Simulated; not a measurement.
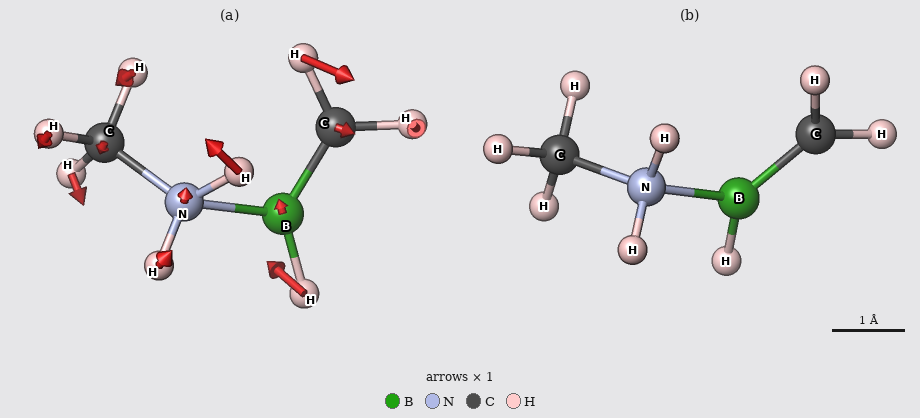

The structure of C₂H₈BN (started from a transition state, displaced along its imaginary mode) before (left) and after (right) a relaxation, at one scale. The red arrows give the displacements, at their true length.

A ball-and-stick model, seen face on.

The calculation used RKS PBE0-D4/def2-TZVP.

Input file:
```yaml
crystal:
  periodic: [false, false, false]
  atoms:
    - {symbol: B, position_ang: [0.112860, -0.450876, 1.141436]}
    - {symbol: N, position_ang: [0.153247, 0.782373, 0.093012]}
    - {symbol: C, position_ang: [-0.828094, 0.873727, -1.008055]}
    - {symbol: C, position_ang: [0.704732, -1.558849, 0.462251]}
    - {symbol: H, position_ang: [0.969302, 0.217570, 0.003763]}
    - {symbol: H, position_ang: [-0.021326, -0.155711, 2.282820]}
    - {symbol: H, position_ang: [0.261399, 1.687438, 0.550503]}
    - {symbol: H, position_ang: [-0.825327, -0.070051, -1.542725]}
    - {symbol: H, position_ang: [-0.558022, 1.673682, -1.699809]}
    - {symbol: H, position_ang: [-1.849973, 1.054042, -0.649003]}
    - {symbol: H, position_ang: [1.140273, -2.383219, 0.995190]}
    - {symbol: H, position_ang: [0.740830, -1.670124, -0.629382]}
basis:
  gaussian: {orbitals: def2-TZVP}
hamiltonian: {xc: pbe0, dispersion: d4}
relax: {f_tol: 0.005, max_steps: 200}
```

Run as
```bash
dft run in.yaml --threads 4 --pin off --events-out ev --progress --plain --max-ram 9574MiB
```

Q: Summarise the run.

A: The atom that moves furthest after the best rigid fit is H12 (0.98 Å). Largest moves by element: H 0.98 Å, C 0.30 Å, N 0.24 Å, B 0.22 Å. Some distances before and after: B1–H5 1.573 → 2.117 Å, B1–N2 1.619 → 1.595 Å, N2–H5 0.996 → 1.017 Å, B1–H6 1.187 → 1.201 Å. Bond angles that change, for instance: B1–N2–H5 69.3° → 106.1°, C3–N2–H5 120.8° → 110.3°, H5–N2–H7 117.2° → 106.9°. The energy falls by 0.934 eV in 16 accepted moves (18 points after the start). Largest force component: 3 eV/Å at the start, 0.0029 eV/Å at the end. The line search rejected the trial steps at points 4, 12 of the run, counted from 0. Cost: 73 s on 4 threads of Intel Xeon @ 2.50GHz, with other jobs on the host.
